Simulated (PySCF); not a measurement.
# C6H8F2O: what the fields show

```yaml
atoms:
  - { symbol: F, position_ang: [-0.8659, 2.6133, -0.3906] }
  - { symbol: C, position_ang: [-1.0160, 1.5843, 0.4862] }
  - { symbol: F, position_ang: [-0.4776, 2.0196, 1.6539] }
  - { symbol: C, position_ang: [-0.3307, 0.3470, -0.0079] }
  - { symbol: C, position_ang: [1.1776, 0.3755, -0.1783] }
  - { symbol: C, position_ang: [1.5677, -1.1078, -0.0266] }
  - { symbol: O, position_ang: [0.5230, -1.7603, 0.6825] }
  - { symbol: C, position_ang: [-0.6453, -1.0329, 0.5048] }
  - { symbol: C, position_ang: [-1.0716, -0.6381, -0.8811] }
  - { symbol: H, position_ang: [-2.0961, 1.4422, 0.6482] }
  - { symbol: H, position_ang: [1.4870, 0.7746, -1.1434] }
  - { symbol: H, position_ang: [1.6169, 0.9845, 0.6133] }
  - { symbol: H, position_ang: [1.6933, -1.5777, -1.0100] }
  - { symbol: H, position_ang: [2.4865, -1.2506, 0.5444] }
  - { symbol: H, position_ang: [-1.3745, -1.2453, 1.2722] }
  - { symbol: H, position_ang: [-0.5567, -1.0501, -1.7339] }
  - { symbol: H, position_ang: [-2.1246, -0.4663, -1.0434] }
```

Geometry: GFN2-xTB.

Theory: PBE0/pcSseg-1, SCF density, in a water solvent model, non-relativistic (PySCF).

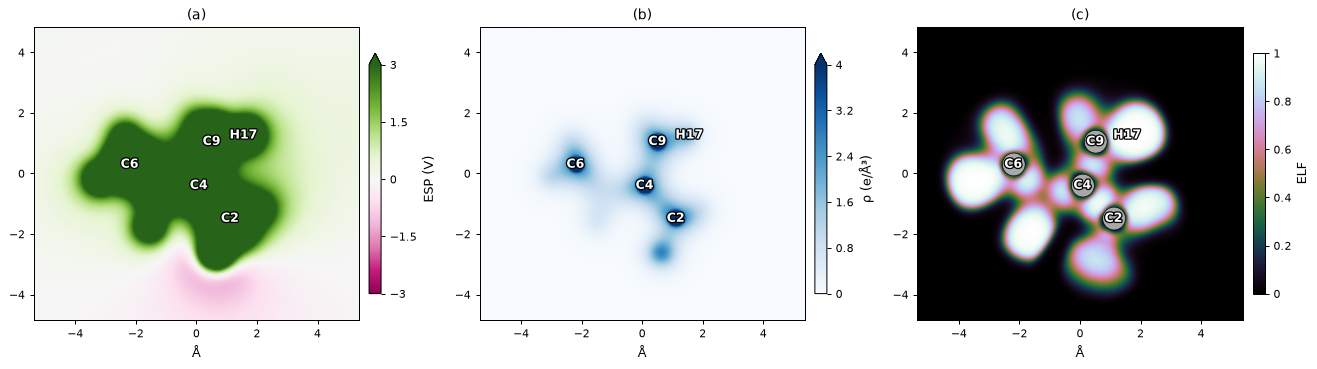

Figure 1. (a) electrostatic potential; (b) total electron density; (c) ELF on the plane of atoms C2, C4 and C9. Grey discs cover the atomic cores in the ELF map.

What do the fields say about this system?

- The plane passes through C and H nuclei.
- C–C (1.50 Å): ρ is about 1.8 e/Å³ halfway; the ELF peaks at about 0.95 between the atoms, as expected for a shared electron pair.
- C–H (1.08 Å): the density is about 2 e/Å³ at the midpoint; the ELF climbs to about 1 towards the hydrogen, as it does in any bond to H; a covalent bond by its length.
- The ELF also peaks beside F3, away from the bonds: lone-pair regions.
- In this plane, outside the dense part of the molecule, the potential is most negative (−1.2 V) near F3, which lies off the plane.

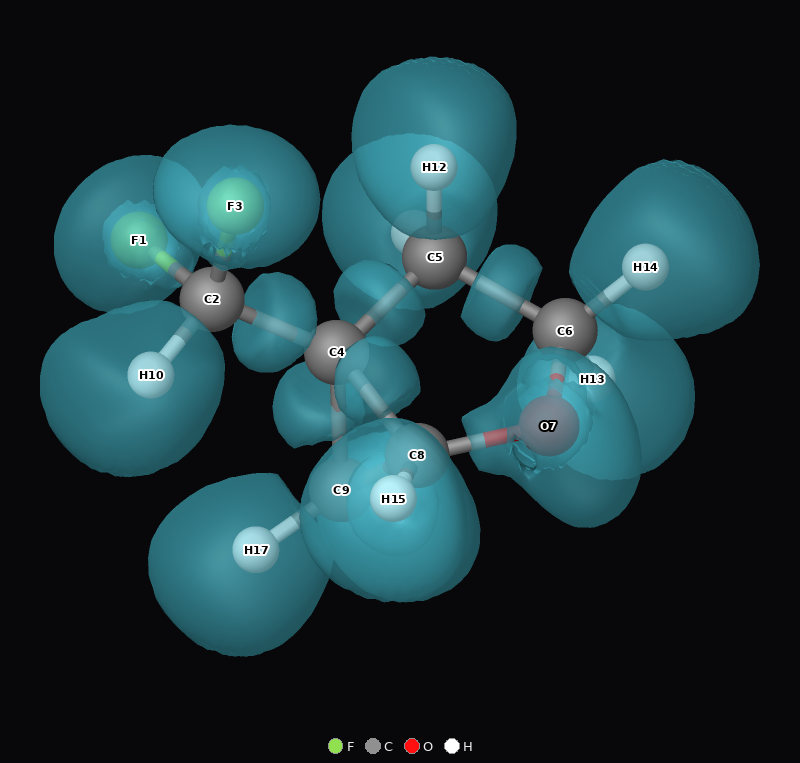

Figure 2. Isosurface of the electron localisation function at 0.75 (cyan), seen at a tilt. Core shells and regions of very low density are left out.

Identify the bonds, lone pairs and shells in this picture.

The surface consists of six regions between bonded C–C atoms (shared pairs), eight regions around hydrogen nuclei, two regions on F in which the atom's valence shell and bonds are merged and one region on O in which the atom's valence shell and bonds are merged.


C–F (1.36 Å): the ELF peaks at about 0.85 between the atoms (a shared but strongly polarised pair). C–O (1.39 Å): the ELF peaks at about 0.90 between the atoms; a polar covalent bond.

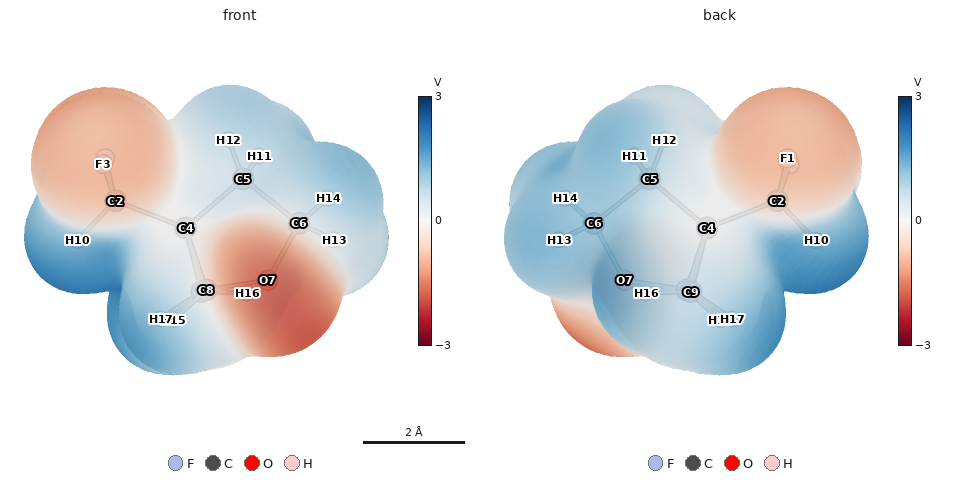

Figure 3. The molecular electrostatic potential painted on the density surface at 0.004 e/bohr³, seen from the front and from behind; the colour scale runs from red (negative) to blue (positive).

Describe the electrostatic potential map.

The most negative region (about −1.8 V) lies over O7, the most positive (about +2.1 V) over C2, C8, C9 and H10. O7 is a likely acceptor of a hydrogen bond.

Run time: the PBE0/pcSseg-1 NMR shielding run behind this (17 atoms in its input) took 55 s (wall time) on one thread of Intel Xeon at 2.7 GHz, with a peak memory of 0.97 GiB. The host was shared, so the time is rough.
